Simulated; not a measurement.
Consider BeH2 (model cell, started as CdI2 type), space group P-3m1.

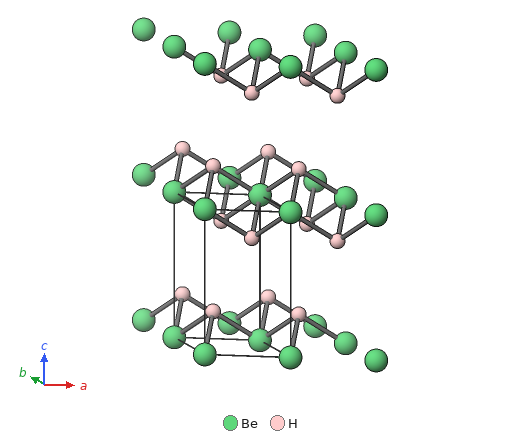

The structure (beryllium green, hydrogen pink). Bonds to atoms that aren't drawn are left out. 2×2×2 cells are drawn. Some periodic images of atoms are drawn too.

```
Be H
1.0
     2.28868    0.00000    0.00000
    -1.14434    1.98205    0.00000
     0.00000    0.00000    3.91698
Be H
1 2
Direct
  0.00000 0.00000 0.00000
  0.33333 0.66667 0.22453
  0.66667 0.33333 0.77547
```

Level of theory: DFT LDA, scalar-relativistic, plane waves, PAW. Settings: cutoff 420 eV, 12×12×8 k-mesh, fixed occupations. The starting cell was built on a prototype and not taken from a measurement, so the phase need not exist.

Question: Predict the Born charge (rows field, columns displacement).

Neutrality makes the Born charges add up to zero. The most electronegative element, H, alone carries negative charge. Symmetry leaves 2 kinds of site among the 3 atoms, and equivalent atoms share their principal values. Mean Born charge (rows field, columns displacement): Be1 1.68, H2 -0.84 e.

Born charge (rows field, columns displacement) (e), principal values of the symmetric part by kind of site:

```csv
atom,atoms with these values,low,middle,high,mean
Be1,1,0.60,2.22,2.22,1.68
H2,2,-1.11,-1.11,-0.30,-0.84
```

In full for H2:

```
-1.11  0.00  0.00
 0.00 -1.11  0.00
 0.00  0.00 -0.30
```

Run time: 7.3 s on 8 threads of Arm Neoverse V1, shared host (DFPT phonons, LDA, BeH2, 3 atoms, k-mesh 12×12×8, cutoff 420 eV).

[Logs are printed without paths, hosts, clocks, repeated set-up lines and the standing remarks that a program may print on its own settings, such as how far it seeks lower states.]

[Hosts, paths, dates, database ids (printed as entryN), source tags and the programs' standing remarks are cut or masked in the printed files.]
